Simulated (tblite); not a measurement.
Run report: C4H11NSi2, geometry relaxation

System: C4H11NSi2, SMILES C=N[SiH2][C@@H]1[SiH2][C@@H]1C.
Method: GFN2-xTB geometry optimisation, gas phase (tblite 0.8.0).

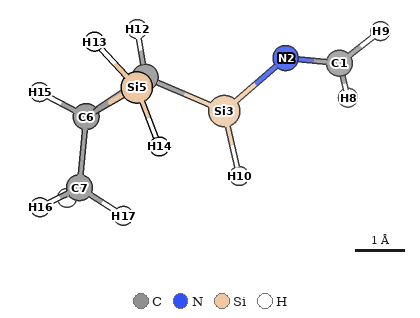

Figure 1. The structure as given in the input (ball-and-stick view, seen at a tilt; atoms are numbered from 1 in the order of the input). Bond lengths as drawn: C–C 1.49 to 1.50 Å, C–H 1.07 to 1.10 Å, C–N 1.30 Å, C–Si 1.84 to 1.90 Å, H–Si 1.47 to 1.49 Å and N–Si 1.73 Å.

The input
```
{"job": {"xc": "GFN2-xTB", "basis": "xTB", "kind": "relax"}, "charge": 0, "multiplicity": 1}
C      3.611100    -0.582600     0.048400
N      2.555500     0.179900     0.003500
Si     1.046000    -0.643300    -0.183400
C     -0.212800     0.575600    -0.839200
Si    -0.756400     1.739700     0.481800
C     -1.695400     0.501900    -0.612700
C     -2.400900    -0.623400     0.052200
H      3.603200    -1.678100    -0.031200
H      4.600100    -0.118600     0.175000
H      0.662100    -1.228100     1.125000
H      1.242100    -1.744100    -1.154700
H      0.118500     1.037500    -1.743700
H     -1.261300     3.080400     0.088000
H     -0.970000     1.296600     1.869600
H     -2.328300     0.992500    -1.344200
H     -3.398700    -0.302200     0.396200
H     -1.880200    -1.025900     0.934100
H     -2.543400    -1.451400    -0.657000
```

The first line tells a small driver script what to run in tblite; the rest is the geometry in Å.

Run on 1 CPU thread, shared host.

Run as:
```bash
OMP_NUM_THREADS=1 python <driver script> task.json out
```

What the program printed
```
step      E/eV     max force
  0    -556.50887    3.531
  1    -556.66199    3.162
  2    -556.74787    0.562
  3    -556.78248    0.508
  4    -556.84249    0.663
  5    -556.88026    0.839
  6    -556.94566    0.750
  7    -556.97759    0.420
  8    -557.00358    0.320
  9    -557.02050    0.317
 10    -557.03865    0.430
 11    -557.05419    0.328
 12    -557.06564    0.272
 13    -557.07450    0.270
 14    -557.08232    0.233
 15    -557.08826    0.219
 16    -557.09284    0.151
 17    -557.09745    0.190
 18    -557.10282    0.202
 19    -557.10874    0.241
 20    -557.11443    0.185
 21    -557.11946    0.169
 22    -557.12428    0.211
 23    -557.12925    0.192
 24    -557.13320    0.151
 25    -557.13553    0.087
 26    -557.13700    0.111
 27    -557.13834    0.098
 28    -557.13966    0.097
 29    -557.14089    0.072
 30    -557.14204    0.081
 31    -557.14316    0.084
 32    -557.14416    0.072
 33    -557.14504    0.072
 34    -557.14602    0.082
 35    -557.14753    0.106
 36    -557.14987    0.146
 37    -557.15278    0.155
 38    -557.15556    0.119
 39    -557.15794    0.100
 40    -557.16027    0.148
 41    -557.16306    0.160
 42    -557.16618    0.121
 43    -557.16910    0.129
 44    -557.16993    0.328
 45    -557.17411    0.193
 46    -557.17690    0.153
 47    -557.18045    0.184
 48    -557.18281    0.139
 49    -557.18513    0.133
 50    -557.18708    0.081
 51    -557.18806    0.167
 52    -557.18929    0.120
 53    -557.19013    0.097
 54    -557.19112    0.050
 55    -557.19161    0.055
 56    -557.19208    0.052
 57    -557.19239    0.052
 58    -557.19273    0.039
 59    -557.19304    0.032
 60    -557.19326    0.030
 61    -557.19341    0.033
 62    -557.19356    0.034
 63    -557.19379    0.041
 64    -557.19408    0.056
 65    -557.19437    0.049
 66    -557.19459    0.033
 67    -557.19479    0.034
 68    -557.19500    0.045
 69    -557.19526    0.041
 70    -557.19544    0.079
 71    -557.19558    0.043
 72    -557.19572    0.026
 73    -557.19591    0.022
 74    -557.19609    0.020
 75    -557.19622    0.018
 76    -557.19630    0.018
 77    -557.19637    0.016
 78    -557.19646    0.017
 79    -557.19657    0.021
 80    -557.19667    0.023
 81    -557.19673    0.020
 82    -557.19678    0.015
 83    -557.19684    0.015
 84    -557.19689    0.016
 85    -557.19694    0.015
 86    -557.19697    0.014
 87    -557.19700    0.010
 88    -557.19703    0.010
 89    -557.19705    0.010
 90    -557.19709    0.013
 91    -557.19713    0.016
 92    -557.19717    0.015
 93    -557.19720    0.011
 94    -557.19722    0.009
 95    -557.19723    0.007
 96    -557.19724    0.008
 97    -557.19726    0.007
 98    -557.19727    0.009
 99    -557.19728    0.009
100    -557.19730    0.009
101    -557.19732    0.011
102    -557.19734    0.010
103    -557.19735    0.011
104    -557.19737    0.010
105    -557.19739    0.013
106    -557.19742    0.015
107    -557.19746    0.016
108    -557.19751    0.019
109    -557.19757    0.018
110    -557.19763    0.013
111    -557.19768    0.012
112    -557.19770    0.010
113    -557.19772    0.011
114    -557.19774    0.009
115    -557.19776    0.011
116    -557.19778    0.013
117    -557.19780    0.010
118    -557.19781    0.006
119    -557.19782    0.006
120    -557.19783    0.006
121    -557.19784    0.008
122    -557.19784    0.007
123    -557.19785    0.006
124    -557.19786    0.007
125    -557.19787    0.007
126    -557.19787    0.009
127    -557.19788    0.011
128    -557.19789    0.010
129    -557.19791    0.011
130    -557.19793    0.011
131    -557.19794    0.007
132    -557.19795    0.007
133    -557.19796    0.008
134    -557.19797    0.013
135    -557.19799    0.015
136    -557.19801    0.018
137    -557.19803    0.014
138    -557.19807    0.012
139    -557.19810    0.015
140    -557.19812    0.015
141    -557.19814    0.014
142    -557.19817    0.014
143    -557.19820    0.011
144    -557.19823    0.016
145    -557.19826    0.015
146    -557.19830    0.014
147    -557.19833    0.012
148    -557.19835    0.010
149    -557.19837    0.009
150    -557.19838    0.009
151    -557.19839    0.008
152    -557.19841    0.011
153    -557.19842    0.009
154    -557.19844    0.007
155    -557.19845    0.008
156    -557.19846    0.009
157    -557.19847    0.010
158    -557.19848    0.008
159    -557.19849    0.008
160    -557.19850    0.009
161    -557.19851    0.011
162    -557.19853    0.014
163    -557.19854    0.012
164    -557.19855    0.009
165    -557.19855    0.005
166    -557.19856    0.003
167    -557.19856    0.003
168    -557.19856    0.004
169    -557.19856    0.004
170    -557.19856    0.003
171    -557.19857    0.003
172    -557.19857    0.003
```

Trajectory as extended XYZ (Å, eV, eV/Å), 12 frames, from step=0 to step=172
```
18
Properties=species:S:1:pos:R:3:forces:R:3 step=0 energy=-556.50887
C     3.6111   -0.5826    0.0484   -1.6370   1.9920   0.0000
N     2.5555    0.1799    0.0035    2.8620  -2.0630   0.1560
Si    1.0460   -0.6433   -0.1834   -0.8900  -0.7690  -0.1490
C    -0.2128    0.5756   -0.8392    0.7710  -0.7770  -0.1280
Si   -0.7564    1.7397    0.4818   -1.1980   1.4180   1.0200
C    -1.6954    0.5019   -0.6127   -0.2510   0.7950   0.4410
C    -2.4009   -0.6234    0.0522   -0.3830  -0.9830   0.1680
H     3.6032   -1.6781   -0.0312   -0.0540   0.3830  -0.0130
H     4.6001   -0.1186    0.1750   -0.4920  -0.1300  -0.0490
H     0.6621   -1.2281    1.1250    0.0940   0.1240  -0.2520
H     1.2421   -1.7441   -1.1547   -0.1050  -0.0290   0.1290
H     0.1185    1.0375   -1.7437   -0.0390   0.2040  -0.5330
H    -1.2613    3.0804    0.0880    0.4360  -0.3460   0.2960
H    -0.9700    1.2966    1.8696    0.3420   0.2840  -0.2960
H    -2.3283    0.9925   -1.3442    0.2230  -0.2720  -0.3780
H    -3.3987   -0.3022    0.3962    0.3710  -0.0720  -0.2050
H    -1.8802   -1.0259    0.9341   -0.0120   0.2190  -0.4150
H    -2.5434   -1.4514   -0.6570   -0.0360   0.0190   0.2090
18
Properties=species:S:1:pos:R:3:forces:R:3 step=15 energy=-557.08826
C     3.6275   -0.5733    0.0396    0.0670  -0.0410  -0.0040
N     2.5239    0.0026   -0.0161   -0.0680   0.0580   0.0440
Si    0.9606   -0.7440   -0.2051   -0.0740  -0.0330   0.0210
C    -0.2094    0.6275   -0.7271    0.0510   0.0070  -0.0200
Si   -0.9558    1.8595    0.4957    0.0500   0.0800   0.0820
C    -1.7487    0.5393   -0.5849    0.1910  -0.0790  -0.0730
C    -2.3994   -0.6777    0.0227    0.0150  -0.0270   0.0170
H     3.7730   -1.6560   -0.0710    0.0510   0.0770  -0.0260
H     4.5318    0.0077    0.2112   -0.0350  -0.0010  -0.0140
H     0.6239   -1.2802    1.1169   -0.0190  -0.0280   0.0430
H     1.0629   -1.8627   -1.1520   -0.1270  -0.0500  -0.0530
H     0.0740    1.0785   -1.6732    0.0430  -0.0440  -0.0500
H    -1.1071    3.2736    0.2159   -0.0100   0.0500  -0.1150
H    -0.8002    1.5319    1.8964   -0.0490  -0.0200   0.1500
H    -2.2498    0.8301   -1.5020   -0.1160   0.1080   0.0070
H    -3.4005   -0.4247    0.3699   -0.0370  -0.0370  -0.0290
H    -1.8299   -1.0383    0.8728    0.0210  -0.0190   0.0210
H    -2.4855   -1.4875   -0.7023    0.0450   0.0000   0.0000
18
Properties=species:S:1:pos:R:3:forces:R:3 step=31 energy=-557.14316
C     3.6106   -0.5511    0.0164    0.0440  -0.0330  -0.0110
N     2.4550   -0.0908    0.0261   -0.0340   0.0540   0.0400
Si    0.8961   -0.8183   -0.1730   -0.0650   0.0530   0.0000
C    -0.1817    0.6288   -0.6939   -0.0350   0.0270   0.0180
Si   -0.9157    1.8781    0.5254    0.0160   0.0440   0.0180
C    -1.7160    0.5599   -0.5563    0.0460  -0.0140  -0.0340
C    -2.3467   -0.6900    0.0048    0.0050   0.0020  -0.0020
H     3.8733   -1.5953   -0.1886    0.0050   0.0240  -0.0570
H     4.4487    0.1112    0.2267    0.0060  -0.0180   0.0030
H     0.5770   -1.3404    1.1615    0.0070   0.0030  -0.0040
H     0.8204   -1.9165   -1.1473    0.0340  -0.0590   0.0070
H     0.1250    1.0660   -1.6416    0.0420  -0.0360   0.0370
H    -1.0559    3.2658    0.1066    0.0130  -0.0310   0.0220
H    -0.8394    1.6305    1.9541    0.0060   0.0000  -0.0160
H    -2.2355    0.8968   -1.4494   -0.0410  -0.0130  -0.0170
H    -3.3800   -0.4997    0.2936   -0.0050  -0.0170  -0.0330
H    -1.8066   -1.0390    0.8797   -0.0270   0.0220   0.0170
H    -2.3374   -1.4893   -0.7372   -0.0160  -0.0060   0.0140
18
Properties=species:S:1:pos:R:3:forces:R:3 step=46 energy=-557.17690
C     3.5764   -0.5131   -0.0599   -0.1330   0.0250   0.0310
N     2.4136   -0.1377    0.1864    0.1250  -0.0890  -0.0030
Si    0.8687   -0.8649   -0.0878    0.0170   0.0010  -0.0200
C    -0.1606    0.6039   -0.6554    0.0050  -0.0170  -0.0200
Si   -0.9103    1.8735    0.5334    0.0600  -0.0170   0.0020
C    -1.6965    0.5646   -0.5740   -0.0650   0.0240   0.0520
C    -2.3470   -0.6773   -0.0177   -0.0080  -0.0240   0.0080
H     3.8347   -1.4397   -0.5878    0.0250   0.0900   0.0100
H     4.4118    0.1036    0.2675    0.0130  -0.0470  -0.0490
H     0.5306   -1.3548    1.2531   -0.0210   0.0150   0.0010
H     0.8479   -2.0140   -1.0205   -0.0340   0.1140   0.0320
H     0.2033    1.0333   -1.5852    0.0060  -0.0290  -0.0190
H    -0.9882    3.2555    0.0918   -0.0090   0.0380  -0.0010
H    -0.8576    1.6504    1.9650   -0.0240  -0.0240   0.0130
H    -2.2062    0.9134   -1.4708    0.0880  -0.0780  -0.0220
H    -3.4175   -0.5214    0.1212    0.0480  -0.0290  -0.0230
H    -1.9113   -0.9461    0.9405   -0.0310   0.0180   0.0200
H    -2.2006   -1.5228   -0.6923   -0.0630   0.0310  -0.0110
18
Properties=species:S:1:pos:R:3:forces:R:3 step=62 energy=-557.19356
C     3.5699   -0.4888   -0.1040   -0.0200   0.0000  -0.0010
N     2.4243   -0.2117    0.2969    0.0180  -0.0080  -0.0060
Si    0.8648   -0.8853   -0.0147    0.0010  -0.0070  -0.0080
C    -0.1354    0.5857   -0.6215    0.0300   0.0140   0.0080
Si   -0.8988    1.8780    0.5289    0.0030  -0.0130   0.0010
C    -1.6747    0.5578   -0.5739    0.0080  -0.0060   0.0000
C    -2.3550   -0.6713   -0.0221   -0.0080   0.0020  -0.0060
H     3.8098   -1.2874   -0.8141   -0.0050  -0.0040  -0.0050
H     4.4205    0.0842    0.2593   -0.0040   0.0140   0.0000
H     0.4785   -1.3495    1.3193    0.0100  -0.0210   0.0020
H     0.8118   -2.0045   -0.9752   -0.0020   0.0130   0.0220
H     0.2483    0.9827   -1.5578    0.0020   0.0110  -0.0030
H    -0.9544    3.2639    0.0904   -0.0060  -0.0110   0.0040
H    -0.8911    1.6363    1.9599   -0.0160   0.0110  -0.0060
H    -2.1375    0.8762   -1.5053    0.0080  -0.0050   0.0000
H    -3.4327   -0.5212    0.0276   -0.0030   0.0070   0.0040
H    -1.9973   -0.9066    0.9769    0.0090   0.0060  -0.0240
H    -2.1596   -1.5321   -0.6631   -0.0240  -0.0050   0.0190
18
Properties=species:S:1:pos:R:3:forces:R:3 step=78 energy=-557.19646
C     3.5696   -0.4775   -0.1245    0.0030   0.0030  -0.0020
N     2.4317   -0.2354    0.3178   -0.0030  -0.0020  -0.0050
Si    0.8701   -0.9044    0.0108    0.0020  -0.0060  -0.0080
C    -0.1154    0.5774   -0.5945    0.0040   0.0060   0.0100
Si   -0.9105    1.8731    0.5301    0.0020   0.0070   0.0000
C    -1.6558    0.5499   -0.5886   -0.0020  -0.0030   0.0020
C    -2.3610   -0.6595   -0.0260    0.0010  -0.0070  -0.0040
H     3.8017   -1.2467   -0.8684    0.0050  -0.0070  -0.0060
H     4.4202    0.0988    0.2348   -0.0070   0.0010   0.0000
H     0.4907   -1.3863    1.3397   -0.0020  -0.0010   0.0150
H     0.7963   -2.0136   -0.9589    0.0120   0.0040   0.0090
H     0.2896    0.9819   -1.5193   -0.0040  -0.0040   0.0040
H    -0.9659    3.2555    0.0830    0.0120   0.0070  -0.0020
H    -0.9486    1.6444    1.9626   -0.0110   0.0000  -0.0060
H    -2.0926    0.8533   -1.5368   -0.0100   0.0130   0.0030
H    -3.4332   -0.4762    0.0372    0.0100  -0.0110  -0.0010
H    -1.9958   -0.8967    0.9696    0.0020  -0.0030  -0.0090
H    -2.1998   -1.5316   -0.6608   -0.0130   0.0020   0.0010
18
Properties=species:S:1:pos:R:3:forces:R:3 step=93 energy=-557.19720
C     3.5707   -0.4753   -0.1323   -0.0030  -0.0050   0.0000
N     2.4345   -0.2361    0.3162    0.0010   0.0070  -0.0040
Si    0.8719   -0.9081    0.0198    0.0010   0.0040   0.0050
C    -0.1159    0.5736   -0.5851    0.0000  -0.0010  -0.0010
Si   -0.9142    1.8739    0.5317   -0.0030   0.0010   0.0010
C    -1.6570    0.5506   -0.5894    0.0090   0.0000   0.0000
C    -2.3647   -0.6594   -0.0310    0.0040   0.0000  -0.0020
H     3.8023   -1.2473   -0.8743   -0.0010   0.0040   0.0020
H     4.4206    0.1064    0.2199   -0.0060  -0.0020  -0.0020
H     0.4978   -1.3876    1.3521    0.0010   0.0060   0.0000
H     0.8059   -2.0206   -0.9454   -0.0050  -0.0020   0.0000
H     0.2937    0.9804   -1.5068    0.0040  -0.0050   0.0000
H    -0.9432    3.2561    0.0799   -0.0010  -0.0020   0.0010
H    -0.9814    1.6508    1.9637    0.0020  -0.0020   0.0010
H    -2.0896    0.8564   -1.5392    0.0030  -0.0010   0.0070
H    -3.4347   -0.4713    0.0491    0.0000   0.0010  -0.0010
H    -1.9865   -0.9105    0.9559   -0.0020   0.0010   0.0050
H    -2.2189   -1.5255   -0.6771   -0.0030  -0.0040  -0.0100
18
Properties=species:S:1:pos:R:3:forces:R:3 step=109 energy=-557.19757
C     3.5660   -0.4714   -0.1445    0.0040   0.0150  -0.0050
N     2.4346   -0.2325    0.3156   -0.0070  -0.0150   0.0030
Si    0.8711   -0.9091    0.0384   -0.0070   0.0030   0.0030
C    -0.1110    0.5705   -0.5786   -0.0040   0.0010  -0.0030
Si   -0.9122    1.8696    0.5368   -0.0110   0.0030   0.0010
C    -1.6515    0.5498   -0.5908    0.0070  -0.0030  -0.0040
C    -2.3657   -0.6616   -0.0438    0.0000   0.0010  -0.0020
H     3.7910   -1.2424   -0.8890    0.0020  -0.0080   0.0030
H     4.4167    0.1140    0.1978    0.0180   0.0010  -0.0040
H     0.5060   -1.3652    1.3816   -0.0010   0.0000  -0.0070
H     0.7923   -2.0342   -0.9114    0.0000   0.0020   0.0080
H     0.3057    0.9765   -1.4974    0.0030  -0.0060  -0.0010
H    -0.9378    3.2520    0.0866   -0.0030   0.0050  -0.0010
H    -0.9854    1.6456    1.9680    0.0020  -0.0050   0.0070
H    -2.0776    0.8607   -1.5419   -0.0010   0.0000   0.0080
H    -3.4335   -0.4659    0.0436   -0.0120   0.0030  -0.0020
H    -1.9865   -0.9295    0.9382    0.0090   0.0090   0.0080
H    -2.2309   -1.5205   -0.7016    0.0020  -0.0050  -0.0120
18
Properties=species:S:1:pos:R:3:forces:R:3 step=125 energy=-557.19787
C     3.5671   -0.4710   -0.1546    0.0020  -0.0030   0.0040
N     2.4388   -0.2285    0.3115   -0.0020  -0.0020   0.0000
Si    0.8715   -0.9046    0.0536   -0.0010   0.0030  -0.0020
C    -0.1094    0.5710   -0.5758    0.0000   0.0040   0.0030
Si   -0.9151    1.8668    0.5413    0.0000   0.0010   0.0000
C    -1.6497    0.5506   -0.5928    0.0010  -0.0060  -0.0030
C    -2.3672   -0.6629   -0.0553   -0.0010  -0.0030   0.0010
H     3.7881   -1.2543   -0.8875    0.0000  -0.0010   0.0000
H     4.4206    0.1199    0.1723    0.0000  -0.0010  -0.0040
H     0.5101   -1.3438    1.4034    0.0040   0.0030  -0.0010
H     0.7842   -2.0428   -0.8790    0.0000  -0.0020  -0.0010
H     0.3123    0.9742   -1.4934   -0.0020   0.0000   0.0020
H    -0.9481    3.2509    0.0970    0.0000   0.0020   0.0020
H    -0.9822    1.6324    1.9715   -0.0030   0.0020   0.0020
H    -2.0727    0.8679   -1.5429   -0.0010   0.0010  -0.0020
H    -3.4342   -0.4637    0.0393    0.0010   0.0020  -0.0040
H    -1.9836   -0.9404    0.9225    0.0000  -0.0020   0.0000
H    -2.2392   -1.5153   -0.7234    0.0030   0.0000   0.0030
18
Properties=species:S:1:pos:R:3:forces:R:3 step=140 energy=-557.19812
C     3.5736   -0.4823   -0.1684   -0.0030  -0.0010   0.0020
N     2.4482   -0.2240    0.2962   -0.0020   0.0020   0.0000
Si    0.8752   -0.8956    0.0646   -0.0020  -0.0050  -0.0010
C    -0.1071    0.5785   -0.5657    0.0000   0.0010   0.0010
Si   -0.9285    1.8668    0.5484   -0.0070   0.0020   0.0010
C    -1.6470    0.5501   -0.5965   -0.0080   0.0050   0.0120
C    -2.3656   -0.6659   -0.0651    0.0020  -0.0010  -0.0020
H     3.7889   -1.2846   -0.8822   -0.0020  -0.0010  -0.0030
H     4.4303    0.1144    0.1391    0.0010  -0.0040   0.0000
H     0.5254   -1.3165    1.4230    0.0030  -0.0020   0.0050
H     0.7693   -2.0437   -0.8541    0.0040   0.0010   0.0020
H     0.3204    0.9871   -1.4780   -0.0030   0.0040  -0.0030
H    -0.9636    3.2541    0.1143    0.0010   0.0000  -0.0080
H    -1.0096    1.6312    1.9780   -0.0010  -0.0060  -0.0030
H    -2.0646    0.8664   -1.5496    0.0060   0.0020   0.0050
H    -3.4335   -0.4674    0.0233    0.0100  -0.0040  -0.0040
H    -1.9878   -0.9456    0.9147    0.0010   0.0040  -0.0090
H    -2.2327   -1.5168   -0.7344    0.0000   0.0020   0.0060
18
Properties=species:S:1:pos:R:3:forces:R:3 step=156 energy=-557.19846
C     3.5753   -0.4987   -0.1915   -0.0040   0.0010  -0.0010
N     2.4596   -0.2194    0.2840   -0.0020   0.0040   0.0000
Si    0.8774   -0.8808    0.0879    0.0020  -0.0090   0.0000
C    -0.1047    0.5906   -0.5492    0.0050  -0.0020   0.0040
Si   -0.9483    1.8694    0.5595    0.0010   0.0020   0.0010
C    -1.6437    0.5531   -0.5986   -0.0010   0.0050   0.0010
C    -2.3587   -0.6703   -0.0809    0.0020  -0.0020  -0.0020
H     3.7712   -1.3148   -0.8952   -0.0020  -0.0030  -0.0020
H     4.4432    0.0926    0.0940    0.0020  -0.0010   0.0000
H     0.5491   -1.2790    1.4591   -0.0060   0.0010  -0.0010
H     0.7512   -2.0437   -0.8097    0.0020   0.0050   0.0020
H     0.3314    1.0066   -1.4542   -0.0020   0.0000  -0.0010
H    -0.9831    3.2566    0.1262   -0.0010   0.0050   0.0010
H    -1.0485    1.6217    1.9856    0.0020   0.0030   0.0030
H    -2.0514    0.8714   -1.5550    0.0000  -0.0010  -0.0040
H    -3.4299   -0.4839   -0.0119    0.0020  -0.0020   0.0000
H    -1.9948   -0.9464    0.9050    0.0030   0.0000   0.0000
H    -2.2041   -1.5190   -0.7477   -0.0020  -0.0070  -0.0020
18
Properties=species:S:1:pos:R:3:forces:R:3 step=172 energy=-557.19857
C     3.5722   -0.5048   -0.1984    0.0000  -0.0010   0.0010
N     2.4618   -0.2174    0.2848    0.0020   0.0010   0.0000
Si    0.8771   -0.8754    0.0963   -0.0010   0.0010   0.0000
C    -0.1028    0.5963   -0.5436   -0.0010  -0.0010   0.0000
Si   -0.9545    1.8721    0.5627    0.0000   0.0000   0.0000
C    -1.6417    0.5541   -0.5989    0.0020   0.0010  -0.0010
C    -2.3529   -0.6739   -0.0861    0.0010   0.0010  -0.0010
H     3.7577   -1.3254   -0.8998    0.0000   0.0000  -0.0010
H     4.4458    0.0825    0.0776    0.0010   0.0000   0.0010
H     0.5465   -1.2679    1.4685    0.0010   0.0000   0.0000
H     0.7499   -2.0407   -0.7975   -0.0010   0.0000  -0.0010
H     0.3357    1.0134   -1.4469   -0.0010  -0.0010   0.0020
H    -0.9929    3.2599    0.1306   -0.0010  -0.0010   0.0000
H    -1.0561    1.6256    1.9891    0.0000   0.0000  -0.0020
H    -2.0465    0.8716   -1.5570   -0.0010  -0.0010   0.0020
H    -3.4253   -0.4932   -0.0209    0.0000   0.0000   0.0000
H    -1.9913   -0.9496    0.9006    0.0010   0.0000   0.0010
H    -2.1916   -1.5210   -0.7535   -0.0020  -0.0010  -0.0020
```

Summary

- outcome: converged
- total energy: −557.1986 eV
- wall time: 4.2 s
- peak memory: 0.18 GiB

Hardware: one thread of Intel Xeon at 2.5 GHz. The machine was shared with other jobs.
